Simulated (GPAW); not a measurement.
Two runs on YSb (honeycomb monolayer).

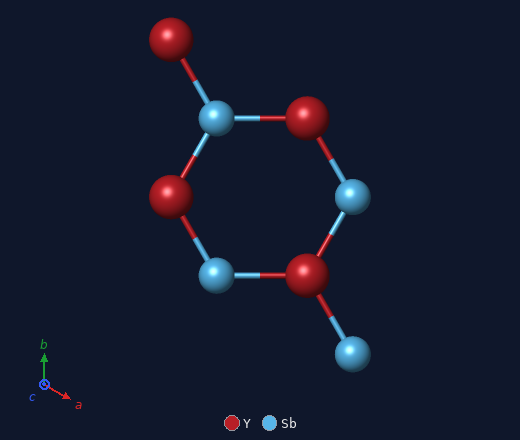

The structure (yttrium red, antimony blue). 2×2×1 cells are drawn.

The cell holds 2 atoms: 1 Y and 1 Sb. Its edges and angles: a = 5.052 Å, b = 5.052 Å, c = 11.400 Å, α = 90.0°, β = 90.0°, γ = 120.0°. Vacuum lies along c.

```xyz
2
Lattice="5.0517 0.0000 0.0000 -2.5258 4.3749 0.0000 0.0000 0.0000 11.4000" Properties=species:S:1:pos:R:3
Y     0.0000    2.9166    5.6969
Sb    2.5258    1.4583    5.7013
```

The structure was relaxed with PBE. The runs that relaxed it are not among those shown. Spin-orbit coupling is left out unless a run names it.

The first (GPAW, one-shot HSE06 on PBE, PAW, 6×6×1 mesh, static) moved the gap on the mesh from 1.68 eV to 2.54 eV.

**Question.** What gap does the second give (GPAW, one-shot PBE0 on PBE, PAW, 6×6×1 mesh, static)?

3.29 eV, that is +0.75 eV from the first. A hybrid holds a fixed share of exchange, and no screening is computed.

Wall times in the study that this comes from, which may hold more runs than are used here (GPAW, YSb, 2 atoms, cutoff 450 eV), all on 8 MPI ranks of Arm Neoverse V2, shared host:

| run | level | k-mesh | wall time |
| --- | --- | --- | --- |
| SCF | PBE | 9×9×1 | 5.3 s |
| hybrid levels | HSE06 on PBE | 6×6×1 | 2.6 s |
| hybrid levels | PBE0 on PBE | 6×6×1 | 2.8 s |

Each time is that of one step. Some steps read the files of earlier runs, which need not all be listed here.

[Paths, hosts, dates, memory and timing lines, banners, echoed tables and standing remarks are left out of the program output.]

[Logs are printed without paths, hosts, clocks, repeated set-up lines and the standing remarks that a program may print on its own settings, such as how far it seeks lower states.]

[Runs of the session that timed out or met a known fault of the program may be left out.]

[Hosts, paths, dates, database ids (printed as entryN), source tags and the programs' standing remarks are cut or masked in the printed files.]
